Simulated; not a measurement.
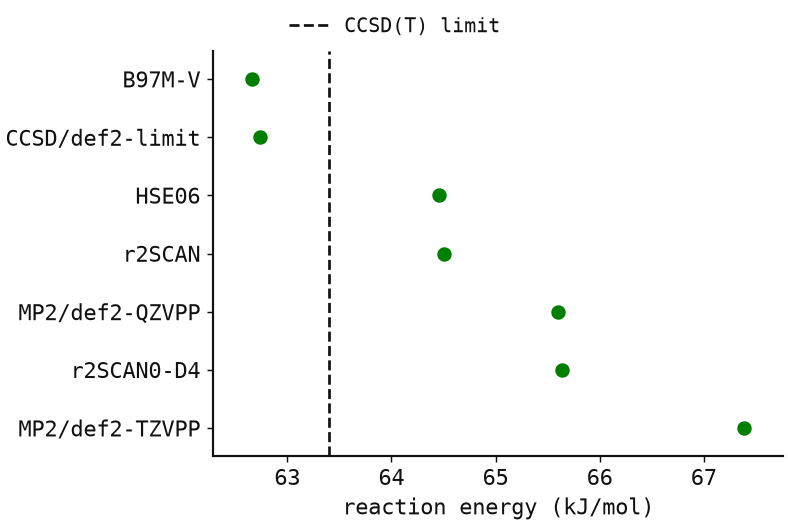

Electronic reaction energy of CH₅NSn ([CH3][Sn][NH2]) [singlet] + SiNH₂Cl (N[Si]Cl) [singlet] → SnN₂H₄ ([NH2][Sn][NH2]) [singlet] + CH₃ClSi (C[Si]Cl) [singlet] (SMILES in brackets) at several levels (functionals in def2-TZVPP unless a basis is named), isolated molecules at PBE0-D4 triple-zeta geometries, minima by their frequencies, no zero-point or thermal terms. The line is frozen-core CCSD(T) at the basis limit (MP2 extrapolated from triple and quadruple zeta, plus CCSD(T) less MP2 in a smaller set). No dispersion term is added to HSE06 and r2SCAN. The distance of MP2/def2-QZVPP and MP2/def2-TZVPP to the limit includes basis error. Core potentials past Kr.

Which level comes closest to the line (CCSD(T) limit), and which misses most?

Answer. Closest CCSD/def2-limit (62.7 kJ/mol), against 63.4 kJ/mol; farthest MP2/def2-TZVPP (67.4 kJ/mol).

Give the values.

Answer.
```tsv
level	kJ/mol	less CCSD(T) limit
B97M-V	62.7	−0.7
CCSD/def2-limit	62.7	−0.7
HSE06	64.5	1.1
r2SCAN	64.5	1.1
MP2/def2-QZVPP	65.6	2.2
r2SCAN0-D4	65.6	2.2
MP2/def2-TZVPP	67.4	4.0
CCSD(T) limit	63.4	0.0
```

Caveats: outer-core shells are correlated without core-valence functions, which makes the correlated values less sure; spin-orbit coupling is left out, and with Sn it can shift these values.
